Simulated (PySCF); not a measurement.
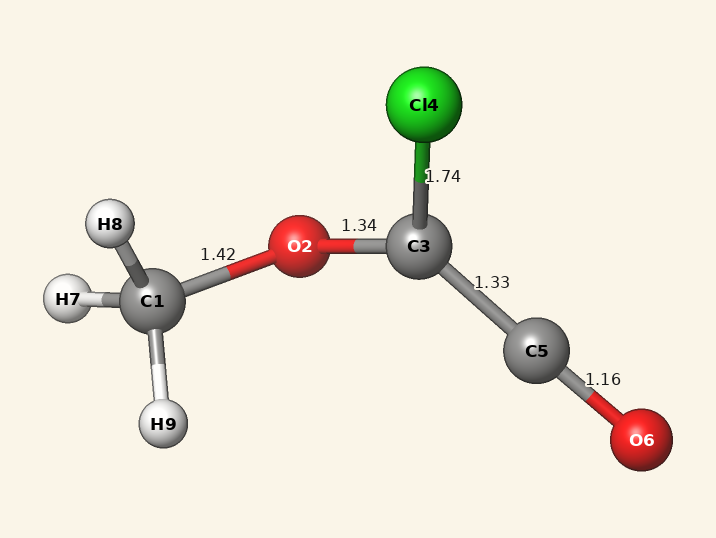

The numbers beside the sticks are distances in Å. Sticks don't show bond order. The computed structure is the end point of a PBE0-D3(BJ)/def2-SVP optimisation. No frequency run is at hand to confirm it as a minimum.

Question: Assign a bond order to each marked bond.

Answer: C1–O2 single; O2–C3 single; C3–Cl4 single; C3–C5 double; C5–O6 double.

Question: Give the structure as SMILES.

Answer: COC(Cl)=C=O

The PBE0-D3(BJ)/def2-SVP geometry optimisation behind this (9 atoms in its input) took 33 s (wall time) on one thread of Arm Neoverse V2, with a peak memory of 0.42 GiB. The host was shared with other jobs.
